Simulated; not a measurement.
# Simulated STM of Pb(531), part 2 of 3

Wanted: filled- and empty-state images of Pb(531).

Plane-wave DFT, PBE-D3(BJ), built-in PAW (the session's first sound run).

So far, work function, upper face (eV): step 2 (relaxation) 3.69.

### Step 3. Images and spectra

This step: plane-wave DFT, PBE-D3(BJ), built-in PAW; Tersoff-Hamann images.

In the Tersoff-Hamann model the current follows the density of the states between the Fermi level and the bias, at the tip's place. That density is a faint tail, so the mesh is dense, empty bands are added and converged tightly, and narrow windows give the spectrum.

input.yaml

```yaml
crystal:
  lattice:
    - [6.06248711, 0.0, 0.0]
    - [-1.01041452, 5.97769291, 0.0]
    - [0.0, 0.0, 25.3670271218]
  atoms:
    - { symbol: Pb, position: [0.77142857, 0.62857143, 0.3350806525] }
    - { symbol: Pb, position: [0.02857143, 0.17142857, 0.368064522] }
    - { symbol: Pb, position: [0.28571429, 0.71428571, 0.4010483915] }
    - { symbol: Pb, position: [0.5526895281, 0.2649539126, 0.4284734727] }
    - { symbol: Pb, position: [0.8035267528, 0.8089191389, 0.4632938332] }
    - { symbol: Pb, position: [0.0676902468, 0.3396009708, 0.4974113251] }
    - { symbol: Pb, position: [0.3270380379, 0.8799054888, 0.529865023] }
    - { symbol: Pb, position: [0.5886998029, 0.4250678075, 0.5625709149] }
    - { symbol: Pb, position: [0.8371961383, 0.9684470124, 0.5971371367] }
    - { symbol: Pb, position: [0.1108403926, 0.5197664845, 0.6252395877] }
    - { symbol: Pb, position: [0.3499905647, 0.0733807655, 0.656469205] }
kpoints:
  mp_grid: { grid: [10, 10, 1] }
hamiltonian:
  xc: pbe
  dispersion: d3bj
scf:
  occupations: { method: fermi_dirac, width: 0.05 }
  convergence: { dr2_threshold: 1.0e-09 }
  n_extra_bands: 23
efield:
  axis: 3
  dipole_correction: true
  ramp_position: 0.97
  ramp_width: 0.06
output:
  band_densities:
    - { e_range: [-0.3, 0] }
    - { e_range: [-1.0, 0] }
    - { e_range: [-2.0, 0] }
    - { e_range: [0, 0.3] }
    - { e_range: [0, 1.0] }
    - { e_range: [0, 2.0] }
    - { e_range: [-2.0, -1.8] }
    - { e_range: [-1.8, -1.6] }
    - { e_range: [-1.6, -1.4] }
    - { e_range: [-1.4, -1.2] }
    - { e_range: [-1.2, -1.0] }
    - { e_range: [-1.0, -0.8] }
    - { e_range: [-0.8, -0.6] }
    - { e_range: [-0.6, -0.4] }
    - { e_range: [-0.4, -0.2] }
    - { e_range: [-0.2, 0.0] }
    - { e_range: [0.0, 0.2] }
    - { e_range: [0.2, 0.4] }
    - { e_range: [0.4, 0.6] }
    - { e_range: [0.6, 0.8] }
    - { e_range: [0.8, 1.0] }
    - { e_range: [1.0, 1.2] }
    - { e_range: [1.2, 1.4] }
    - { e_range: [1.4, 1.6] }
    - { e_range: [1.6, 1.8] }
    - { e_range: [1.8, 2.0] }
  band_residual_tolerance: 0.0001
  dos: { projected: true, e_range: [-5, 4] }
  write_potential: true
  write_density: true
  volumetric_format: npy
```

The run is started by

```console
dft run input.yaml --threads 4 --pin off --max-ram 6144MiB --backend cpu --events-out ev --progress --plain --runs-dir out
```

Numbers of over 12 decimals in the logs are rounded to 6 here.

What it wrote:

```text
[...]
Crystal: 11 atoms, lattice volume = 919.293 Å³
Basis set: ecut = 420 eV, 17915 PW (Γ)
Bands: 100, of which v1, the nominal top of the filled ones, is band 77 counted from 1 (76 counted from 0)
Symmetry: 1 space group operations
[...]
k-points: 52 of 100 (time reversal used)
[...]
SCF iter   1: F=—  HF=-130972.198046 eV  |F-HF|=—  |Δ(HF+E_count)|=         —  Δρ=9.06e-4  dr2=2.74e-2  ethr=1.77e-3  p=-0.004 e·Å  D=-8.53e-4 V/Å  ΔV_dip=0.02 eV  dr2_dipole=4.38e-6  V_vac-E_F(+/−)=3.60/3.58 eV  ⟨swp⟩=6.8  Hψ=21389  notcnv=0  defer=346
[...]
SCF iter   9: F=-130972.201181 eV  HF=-130972.201181 eV  |F-HF|=7.28e-11  |Δ(HF+E_count)|=   1.59e-9  Δρ=1.23e-7  dr2=2.50e-10  ethr=1.00e-12  p=-0.004 e·Å  D=-7.79e-4 V/Å  ΔV_dip=0.02 eV  dr2_dipole=2.73e-13  V_vac-E_F(+/−)=3.70/3.68 eV  ⟨swp⟩=17.0  Hψ=27424  notcnv=0
SCF 1 converged in 9 iterations: F = -130972.201181 eV  dr2 = 2.50e-10
[...]
WARN: The output density's exchange-correlation potential varies sharply where the density is thin. Do not read a vacuum level from v_tot or v_xc, or from such a field of the output density. On a cell that repeats whose density bears no net charge and no dipole along the vacuum's axis use v_es (v_loc + v_h of the components); under efield.dipole_correction with no amplitude use v_es + v_field, which holds any externa [...]
SCF converged after 9 iterations
Free energy (F): -130972.201181 eV
[...]
Internal energy: -130972.152526 eV  (E = F + TS)
E sigma→0 (E₀):  -130972.176854 eV
Entropy (-TS):   -0.048655 eV (-4.423 meV/atom)
Fermi energy:    1.636406 eV
Dipole field:    D = -0.000780 V/Å  (p = -0.003961 e·Å, saw-weighted, corrected)
Work function:   Φ+ = 3.7030 eV   Φ− = 3.6832 eV
[...]
--- Band table (eV; the first three rows and the last of 52) ---
  k-point 0: bands = [... 73 lower, 0.1843, 0.3997, 0.4805, 1.3960, 1.6429, 1.8895, 2.0316, 2.1840, ... 19 higher]
  k-point 1: bands = [... 73 lower, 0.1257, 0.4426, 0.7589, 1.2203, 1.6486, 1.8488, 2.0313, 2.2648, ... 19 higher]
  k-point 2: bands = [... 73 lower, 0.2354, 0.7230, 0.8911, 1.0607, 1.7281, 1.8198, 2.0731, 2.1661, ... 19 higher]
  k-point 51: bands = [... 73 lower, 1.0170, 1.4109, 1.5726, 1.6479, 1.9936, 2.3224, 2.5945, 2.9550, ... 19 higher]
--- Band densities, each state counted as filled ---
  window                                       electrons  max residual (eV)  cut levels
  e_range: [-0.3, 0]                            1.480000             5.2e-6           0
  e_range: [-1, 0]                              6.420000             5.2e-6           0
  e_range: [-2, 0]                             13.100000             5.2e-6           0
  e_range: [0, 0.3]                             1.900000             4.8e-5           0
  e_range: [0, 1]                               6.860000             4.9e-5           0
  e_range: [0, 2]                              15.140000             4.9e-5           0
  e_range: [-2, -1.8]                           1.460000             1.5e-6           0
  e_range: [-1.8, -1.6]                         1.320000             1.4e-6           0
  e_range: [-1.6, -1.4]                         1.640000             1.4e-6           0
  e_range: [-1.4, -1.2]                         1.060000             1.4e-6           0
  e_range: [-1.2, -1]                           1.200000             1.4e-6           0
  e_range: [-1, -0.8]                           1.700000             1.2e-6           0
  e_range: [-0.8, -0.6]                         1.420000             2.3e-6           0
  e_range: [-0.6, -0.4]                         1.180000             2.2e-6           0
  e_range: [-0.4, -0.2]                         1.240000             2.4e-6           0
  e_range: [-0.2, 0]                            0.880000             5.2e-6           0
  e_range: [0, 0.2]                             1.340000             4.0e-5           0
  e_range: [0.2, 0.4]                           1.480000             4.8e-5           0
  e_range: [0.4, 0.6]                           1.260000             4.9e-5           0
  e_range: [0.6, 0.8]                           1.240000             3.5e-5           0
  e_range: [0.8, 1]                             1.540000             3.5e-5           0
  e_range: [1, 1.2]                             1.320000             3.5e-5           0
  e_range: [1.2, 1.4]                           1.860000             3.5e-5           0
  e_range: [1.4, 1.6]                           1.780000             3.0e-5           0
  e_range: [1.6, 1.8]                           1.520000             2.8e-5           0
  e_range: [1.8, 2]                             1.800000             3.5e-5           0
```

Run time: 3.2 min. Hardware: 4 threads of Arm Neoverse V2, shared host; peak memory 5.6 GiB; 13 min of CPU time.

Numbers from this step:

```yaml
energy_at_zero_smearing: -130972.1769 eV
work_function_upper_face: 3.703 eV
dipole_along_the_normal: -0.003961 e·Å
decay_constant_at_minus_0p3_v: 1.055 Å⁻¹
decay_constant_at_minus_1_v: 1.105 Å⁻¹
decay_constant_at_minus_2_v: 1.132 Å⁻¹
decay_constant_at_plus_0p3_v: 0.9901 Å⁻¹
decay_constant_at_plus_1_v: 0.9547 Å⁻¹
decay_constant_at_plus_2_v: 0.8413 Å⁻¹
```

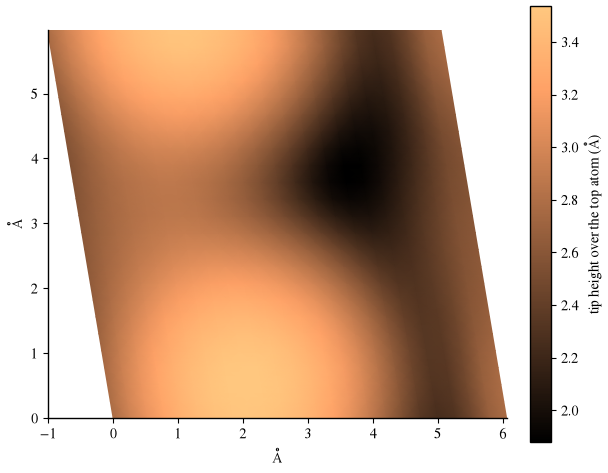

Tip height over the top atom over a1 and a2. Constant current at the density 1.044e-04 e/Å^3, sample bias +0.3 V. The cell is repeated, with its origin at the lower left corner.

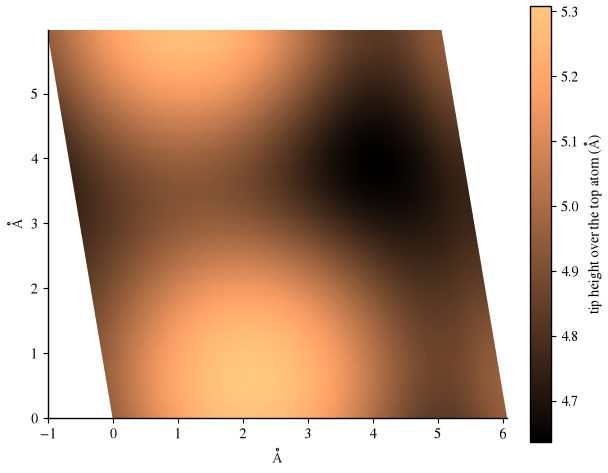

Tip height over the top atom over a1 and a2. Constant current at the density 4.339e-05 e/Å^3, sample bias +2 V. The cell is repeated, with its origin at the lower left corner.

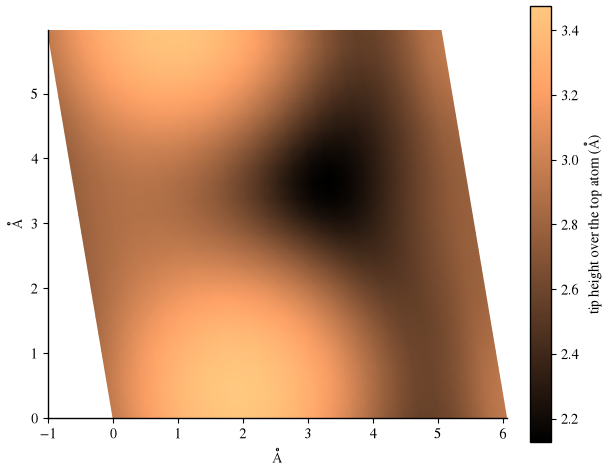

Tip height over the top atom over a1 and a2. Constant current at the density 2.087e-04 e/Å^3, sample bias -1 V. The cell is repeated, with its origin at the lower left corner.

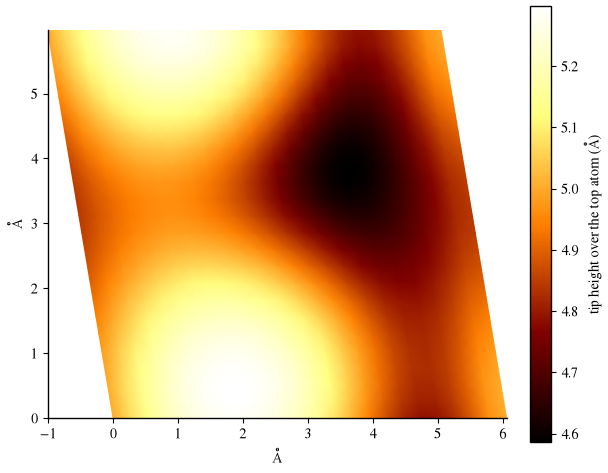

Tip height over the top atom over a1 and a2. Constant current at the density 2.519e-06 e/Å^3, sample bias -1 V. The cell is repeated, with its origin at the lower left corner.

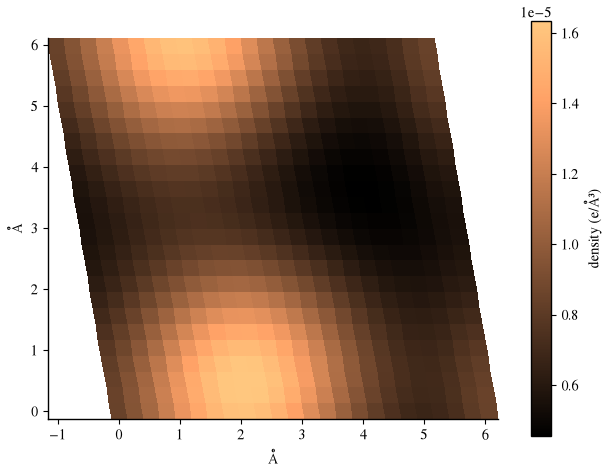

Density over a1 and a2. Constant height 5 Å over the top atom, sample bias +1 V. The cell is repeated, with its origin at the lower left corner.

The local density of states 4 A over the top atom by energy, zero at the Fermi level; values in e/(Å³ eV):

| energy (eV) | mean over the cell | over Pb (atom 11) |
| --- | --- | --- |
| -1.90 | 5.1e-6 | 1.5e-5 |
| -1.70 | 6.3e-6 | 1.6e-5 |
| -1.50 | 9.2e-6 | 2.4e-5 |
| -1.30 | 4.9e-6 | 1.4e-5 |
| -1.10 | 7.9e-6 | 2.0e-5 |
| -0.90 | 2.0e-5 | 4.3e-5 |
| -0.70 | 1.8e-5 | 4.6e-5 |
| -0.50 | 2.1e-5 | 5.5e-5 |
| -0.30 | 3.2e-5 | 8.0e-5 |
| -0.10 | 2.7e-5 | 7.0e-5 |
| 0.10 | 5.7e-5 | 1.4e-4 |
| 0.30 | 5.1e-5 | 1.1e-4 |
| 0.50 | 6.3e-5 | 1.6e-4 |
| 0.70 | 5.3e-5 | 1.2e-4 |
| 0.90 | 7.4e-5 | 1.7e-4 |
| 1.10 | 8.2e-5 | 2.1e-4 |
| 1.30 | 1.6e-4 | 3.4e-4 |
| 1.50 | 1.5e-4 | 3.5e-4 |
| 1.70 | 1.9e-4 | 3.9e-4 |
| 1.90 | 3.1e-4 | 5.8e-4 |

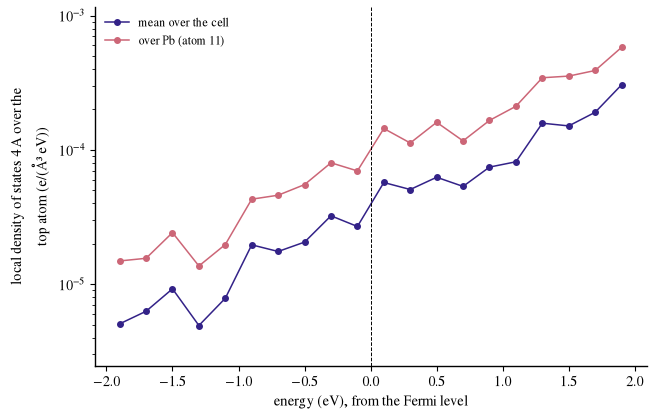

Local density of states 4 A over the top atom, plotted against energy.

States from -0.3 to 0 eV. The planar mean of the window's density by height over the top atom:

| height over the top atom (Å) | planar mean of the window's density (e/Å³) |
| --- | --- |
| 1.50 | 0.00121 |
| 1.75 | 7.9e-4 |
| 2.00 | 5.0e-4 |
| 2.25 | 3.1e-4 |
| 2.50 | 1.9e-4 |
| 2.75 | 1.1e-4 |
| 3.00 | 6.8e-5 |
| 3.25 | 4.1e-5 |
| 3.50 | 2.4e-5 |
| 3.75 | 1.4e-5 |
| 4.00 | 8.4e-6 |
| 4.25 | 5.0e-6 |
| 4.50 | 2.9e-6 |
| 4.75 | 1.7e-6 |
| 5.00 | 1.0e-6 |
| 5.25 | 5.9e-7 |
| 5.50 | 3.4e-7 |
| 5.75 | 2.0e-7 |
| 6.00 | 1.2e-7 |
| 6.25 | 6.9e-8 |
| 6.50 | 4.1e-8 |
| 6.75 | 2.4e-8 |
| 7.00 | 1.4e-8 |

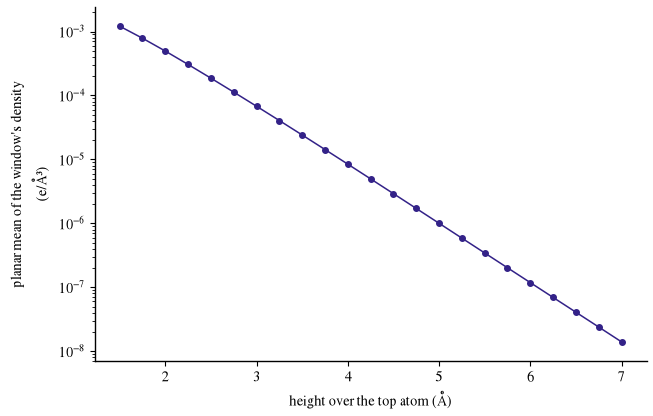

Planar mean of the window's density, plotted against height over the top atom.

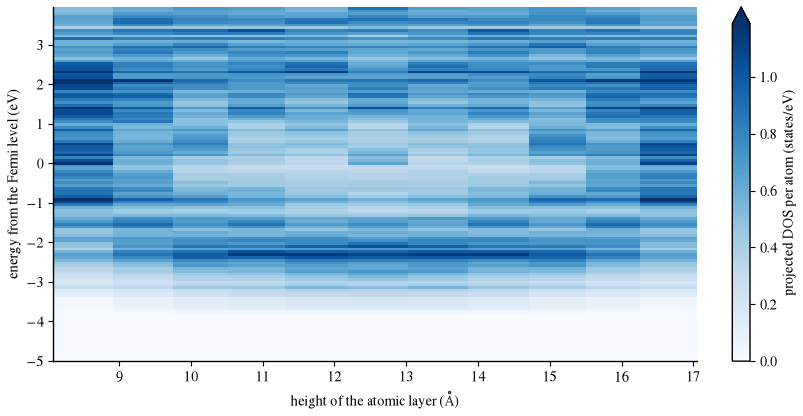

Projected DOS per atom over height of the atomic layer and energy from the Fermi level. Layers: Pb Pb Pb Pb Pb Pb Pb Pb Pb Pb Pb from below.

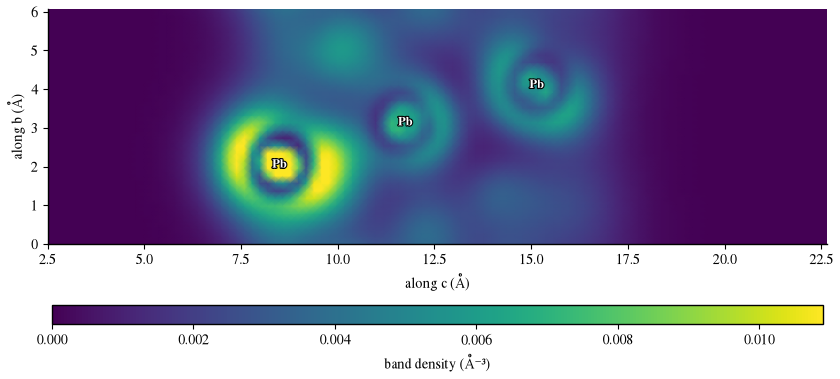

Band density in the cb plane at fractional x = 0.804, with atoms of Pb within 0.2 Å of it. The map starts off the cell's origin, so that atoms lie inside it. The far vacuum is left out of the map.

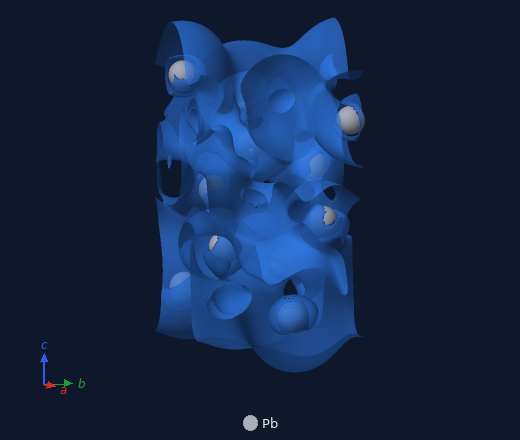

Surface of band density = 0.0032 Å⁻³, which holds about 70 % of the integral of its size.

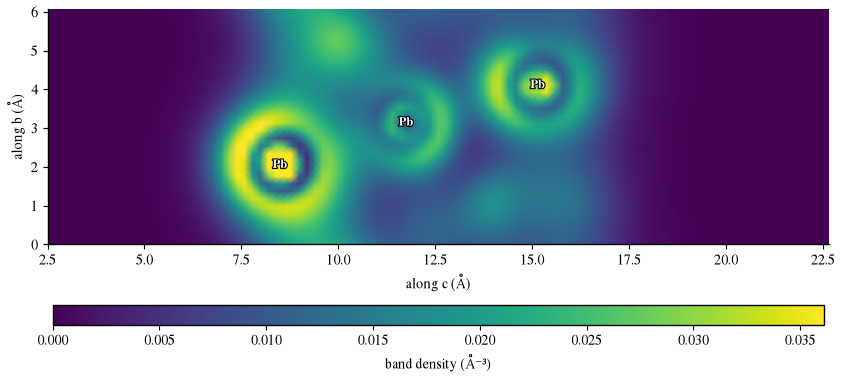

Band density in the cb plane at fractional x = 0.804, with atoms of Pb within 0.2 Å of it. The map starts off the cell's origin, so that atoms lie inside it. The far vacuum is left out of the map.

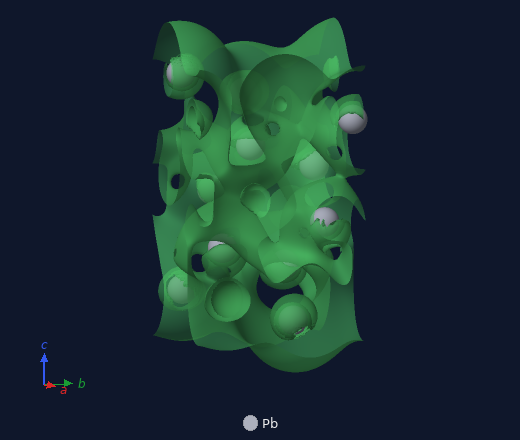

Surface of band density = 0.014 Å⁻³, which holds about 70 % of the integral of its size.

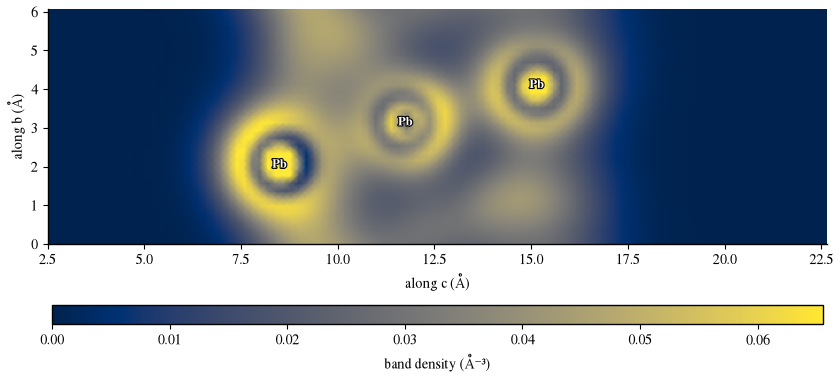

Band density in the cb plane at fractional x = 0.804, with atoms of Pb within 0.2 Å of it. The map starts off the cell's origin, so that atoms lie inside it. The far vacuum is left out of the map.

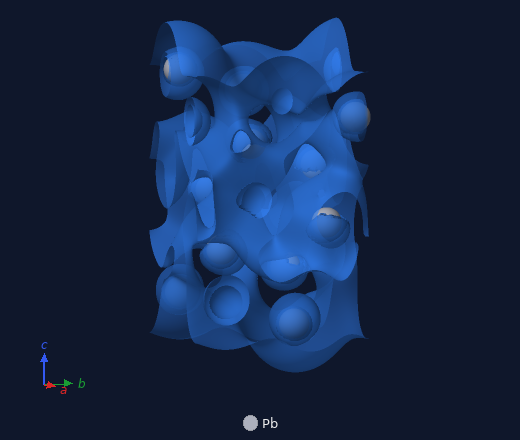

Surface of band density = 0.032 Å⁻³, which holds about 70 % of the integral of its size.

By hand: a state at energy E under a flat barrier decays with κ = 0.512 √(barrier in eV) Å⁻¹. For the window at +0.3 V the mean barrier is 3.70 − (+0.15) = 3.55 eV, so κ = 0.97 Å⁻¹ for states at the zone centre; the fit gives 0.99 Å⁻¹. It is larger, as for states with momentum along the surface, which decay faster.

Over the biases and setpoints the corrugation runs from 0.67 to 1.7 Å.

(Continued in part 3 of 3.)

[Logs are printed without paths, hosts, clocks, repeated set-up lines and the standing remarks that a program may print on its own settings, such as how far it seeks lower states.]

[Hosts, paths, dates, database ids (printed as entryN), source tags and the programs' standing remarks are cut or masked in the printed files.]
